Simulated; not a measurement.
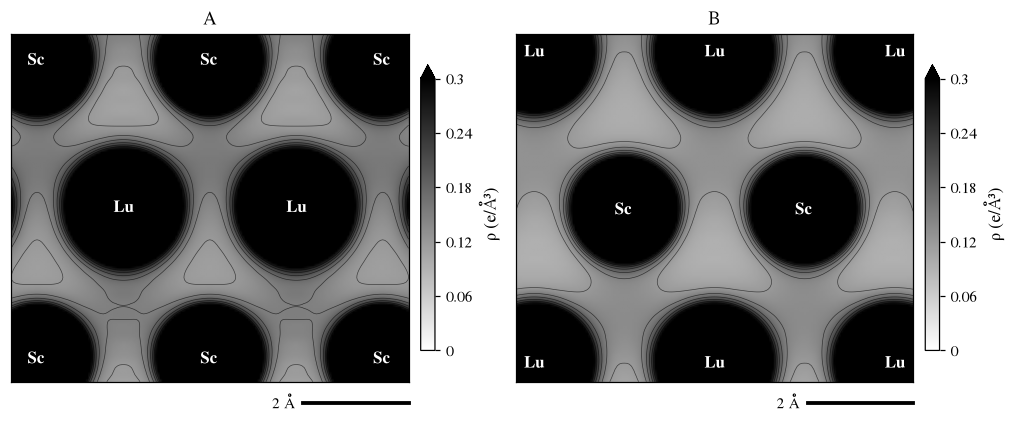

LuSc. The valence charge density (pseudo) of two cells that differ in size, on the (100) plane of each (indices in the axes of the calculation cell), at one length scale and on one colour scale; one has 23.6 and the other 26.8 Å³ an atom.

These are results of an electronic-structure code, DFT PBE, scalar-relativistic, plane waves, PAW, not measurements.

Core electrons are frozen (PAW), and the valence fields are smoothed inside the atomic spheres.

The larger cell:

```yaml
crystal:
  lattice:
    - [5.30944, 0.00000, 0.00000]
    - [0.00000, 3.42236, 0.00000]
    - [0.00000, 0.00000, 5.90606]
  atoms:
    - { symbol: Lu, position: [0.75000, 0.00000, 0.32874] }
    - { symbol: Lu, position: [0.25000, 0.00000, 0.67126] }
    - { symbol: Sc, position: [0.25000, 0.50000, 0.16432] }
    - { symbol: Sc, position: [0.75000, 0.50000, 0.83568] }
```

The smaller cell: a = 5.085 Å, b = 3.279 Å, c = 5.664 Å, α = 90.00°, β = 90.00°, γ = 90.00°.

### Which is the denser cell? Describe the effect of the change.

Panel A is the smaller cell, by 12 % in volume. From the larger cell to the smaller, one Sc–Sc contact goes from 3.42 to 3.28 Å, and the density at its midpoint from 0.11 to 0.13 e/Å³; Lu–Sc goes from 3.38 to 3.24 Å, and the density at its midpoint from 0.11 to 0.13 e/Å³; the pressure goes from 0.0 to 8 GPa.

Wall time of the runs with 4 atoms in the input: PBE fixed-volume relaxation, 81 s; PBE cell relaxation, 2.7 min. They ran on one thread of Intel Xeon at 2.7 GHz. Launch command: `dft run input.yaml --threads 1 --pin off --max-ram 2560MiB --backend cpu --events-out ev --progress --plain --runs-dir out`. The times give a sense of scale, and aren't a controlled comparison. The hosts were shared, and the program was a development build.
